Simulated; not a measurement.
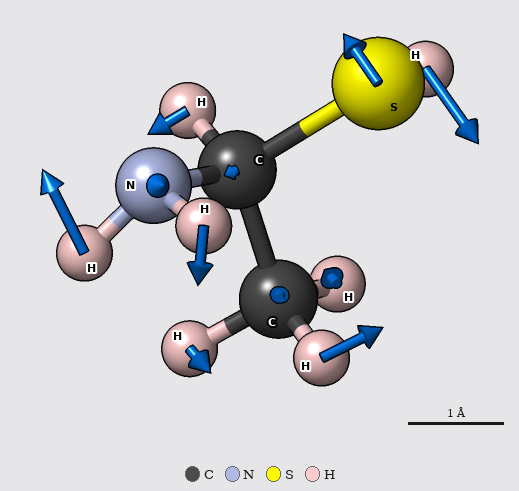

A relaxation of C2H7NS (coarse preliminary run). The starting structure is drawn; blue arrows show the displacements, 3 times their true length. The two geometries are superimposed by the best rigid fit.

The picture is a ball-and-stick view, seen from a free direction.

The start comes from a force field.

All numbers below come from RKS PBE-D4/def2-SVP.

Input
```yaml
crystal:
  periodic: [false, false, false]
  atoms:
    - {symbol: C, position_ang: [-0.689800, -0.591700, 0.575600]}
    - {symbol: C, position_ang: [0.039000, 0.324200, -0.412100]}
    - {symbol: N, position_ang: [0.917900, 1.214600, 0.280500]}
    - {symbol: S, position_ang: [1.086000, -0.704400, -1.534300]}
    - {symbol: H, position_ang: [-1.427600, -1.219300, 0.016500]}
    - {symbol: H, position_ang: [-0.078700, -1.148300, 1.183900]}
    - {symbol: H, position_ang: [-1.313600, 0.074700, 1.242700]}
    - {symbol: H, position_ang: [-0.615200, 0.941700, -1.013900]}
    - {symbol: H, position_ang: [1.712100, 0.667200, 0.720100]}
    - {symbol: H, position_ang: [0.478900, 1.644400, 1.108200]}
    - {symbol: H, position_ang: [-0.043600, -1.260100, -2.146500]}
basis:
  gaussian: {orbitals: def2-SVP}
hamiltonian: {xc: pbe, dispersion: d4}
relax: {f_tol: 0.03, max_steps: 200}
```

Command:
```bash
dft run in.yaml --threads 2 --pin off --events-out ev --progress --plain --max-ram 4352MiB
```

Which element moves most?

Answer. Hydrogen: up to 0.35 Å, against 0.24 Å for sulfur.

What happened in the run?

Answer. Over 6 accepted moves (7 points after the start) the energy falls by 37.4 kJ/mol. The largest force component goes from 3.5 to 0.026 eV/Å. The line search rejected the trial step at point 4 of the run, counted from 0. The atom that moves furthest after the best rigid fit is H11 (0.35 Å). Largest moves by element: H 0.35 Å, S 0.24 Å, N 0.11 Å, C 0.08 Å. Among the contacts that change: C1–H6 1.026 → 1.110 Å, S4–H11 1.400 → 1.363 Å, N3–H9 1.060 → 1.029 Å, C2–H8 1.082 → 1.111 Å. Bond angles that change, for instance: H9–N3–H10 101.6° → 107.4°, C1–C2–N3 110.6° → 115.9°, C1–C2–H8 114.3° → 109.4°. Among other motions, groups turn about C2–S4 by about 30°, C2–N3 by about 25°.

Time and hardware: the run behind this (11 atoms in its input) needed 15 s on 2 threads of Arm Neoverse V1. The host was shared, and the program was a development build.
